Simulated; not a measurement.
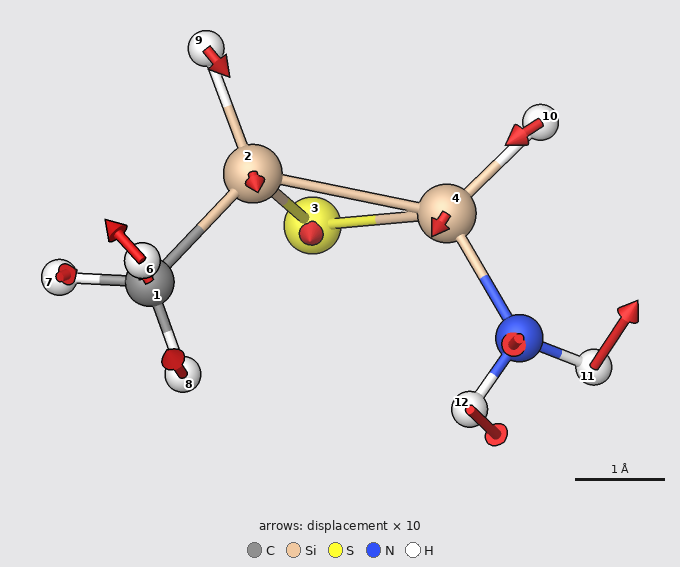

A relaxation of CH7NSSi2. The starting structure is drawn; red arrows show the displacements, 10 times their true length. The two geometries are superimposed by the best rigid fit.

The picture is a ball-and-stick view, seen at a tilt.

The start comes from PBE-D4/def2-SVP.

The calculation used RKS PBE0-D4/def2-TZVP.

Input
```yaml
crystal:
  periodic: [false, false, false]
  atoms:
    - {symbol: C, position_ang: [-1.440499, -0.897710, 1.236543]}
    - {symbol: Si, position_ang: [0.152879, 0.114137, 1.224933]}
    - {symbol: S, position_ang: [-0.005813, 2.124084, 0.363536]}
    - {symbol: Si, position_ang: [1.261485, 0.644316, -0.673171]}
    - {symbol: N, position_ang: [0.845263, 0.001326, -2.232639]}
    - {symbol: H, position_ang: [-1.220093, -1.964798, 1.445942]}
    - {symbol: H, position_ang: [-2.129208, -0.525830, 2.022820]}
    - {symbol: H, position_ang: [-1.957627, -0.825899, 0.259538]}
    - {symbol: H, position_ang: [0.837041, 0.065245, 2.564914]}
    - {symbol: H, position_ang: [2.696114, 1.070154, -0.747386]}
    - {symbol: H, position_ang: [1.125938, 0.534898, -3.061172]}
    - {symbol: H, position_ang: [-0.088580, -0.394924, -2.369859]}
basis:
  gaussian: {orbitals: def2-TZVP}
hamiltonian: {xc: pbe0, dispersion: d4}
relax: {f_tol: 0.005, max_steps: 150}
```

Command:
```bash
dft run in.yaml --threads 4 --pin off --events-out ev --progress --plain --max-ram 10444MiB
```

What happened in the run?

Answer. Over 7 accepted moves (8 points after the start) the energy falls by 6.52 kJ/mol. The largest force component goes from 0.72 to 0.0022 eV/Å. The line search rejected the trial step at point 7 of the run, counted from 0. The largest moves after the best rigid fit, 0.10 Å, are those of H11 and H12. Largest moves by element: H 0.10 Å, N 0.06 Å, S 0.05 Å, Si 0.03 Å, C 0.02 Å. Some distances before and after: S3–Si4 2.207 → 2.166 Å, Si2–S3 2.193 → 2.160 Å, Si4–N5 1.737 → 1.708 Å, C1–Si2 1.888 → 1.867 Å. Among the angles between lasting bonds that change: Si4–N5–H12 118.8° → 120.8°.

The PBE0-D4/def2-TZVP relaxation behind this (12 atoms in its input) took 35 s on 4 threads of Arm Neoverse V2. The host was shared, and the program was a development build.
